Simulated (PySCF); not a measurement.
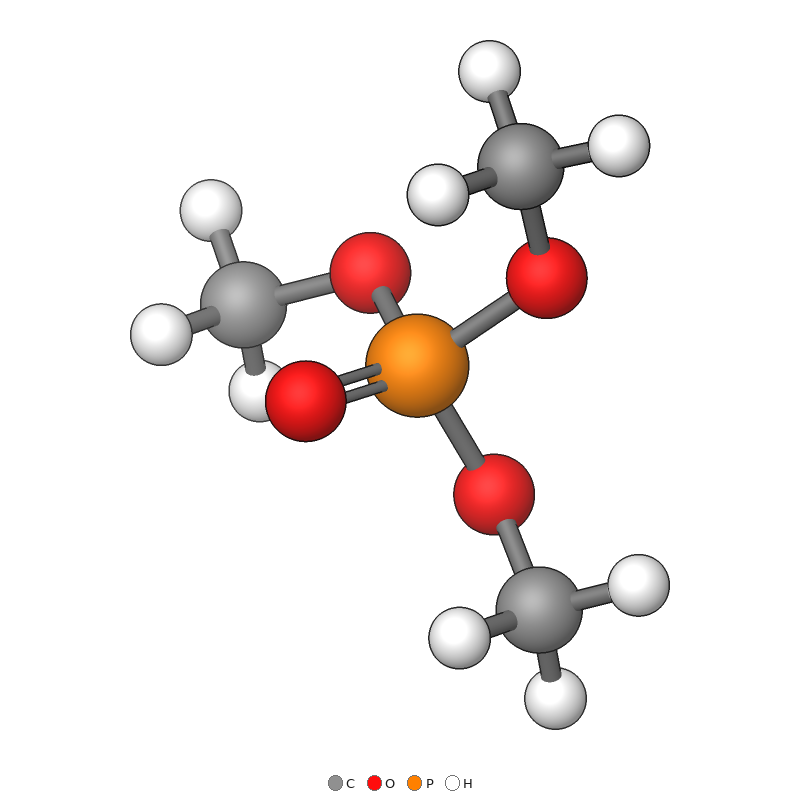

Computed geometry: PBE0-D3(BJ)/def2-SVP optimisation. No frequency run is at hand to confirm it as a minimum. Program: PySCF 2.14.0.

At this fixed geometry, give HOMO–LUMO gap (eV) at these levels: KT2/pcSseg-1; PBE0/6-311+G(2d,p); PBE0/6-31G; PBE0/6-31G*; PBE0/STO-3G.

| level | HOMO–LUMO gap (eV) |
| --- | --- |
| KT2/pcSseg-1 | 6.93 |
| PBE0/6-311+G(2d,p) | 8.70 |
| PBE0/6-31G | 9.53 |
| PBE0/6-31G* | 10.07 |
| PBE0/STO-3G | 9.01 |

Time and hardware: 5 timed runs behind this (inputs of 17 atoms) took 5.7 to 47 s of wall time each (median 16 s), on one thread of Arm Neoverse V1. The hosts were shared with other jobs.
